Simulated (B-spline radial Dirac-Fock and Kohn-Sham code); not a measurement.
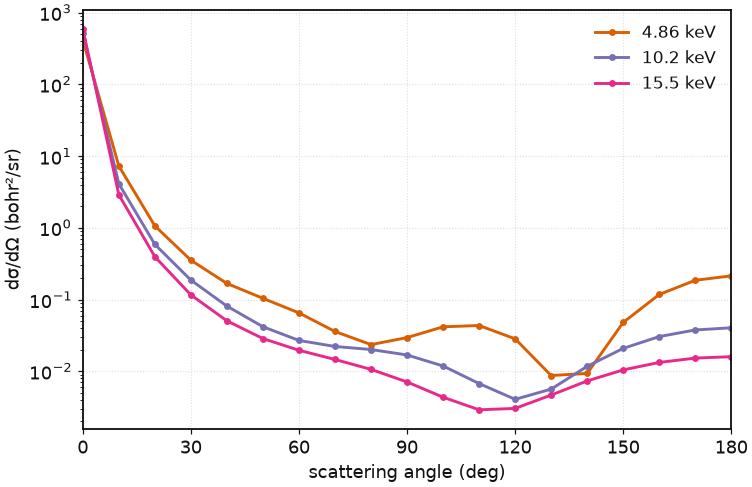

Figure. Differential cross section for elastic electron scattering against angle at 4.86 keV, 10.2 keV and 15.5 keV, computed at the marked angles. System: neutral Mc. Computed with a B-spline radial atomic code: Dirac partial waves in the static Dirac–Fock field with Furness–McCarthy exchange, no polarisation or absorption.

What can be read from it?

At 4.86 keV the cross section is 418 bohr²/sr at 0°, 0.030 at 90° and 0.21 at 180°, with minima near 80° and 130°; the integral is 6.39 bohr². At 10.2 keV the cross section is 528 bohr²/sr at 0°, 0.017 at 90° and 0.040 at 180°, with a minimum near 120°; the integral is 4.40 bohr². At 15.5 keV the cross section is 599 bohr²/sr at 0°, 0.0071 at 90° and 0.016 at 180°, with a minimum near 110°; the integral is 3.53 bohr².
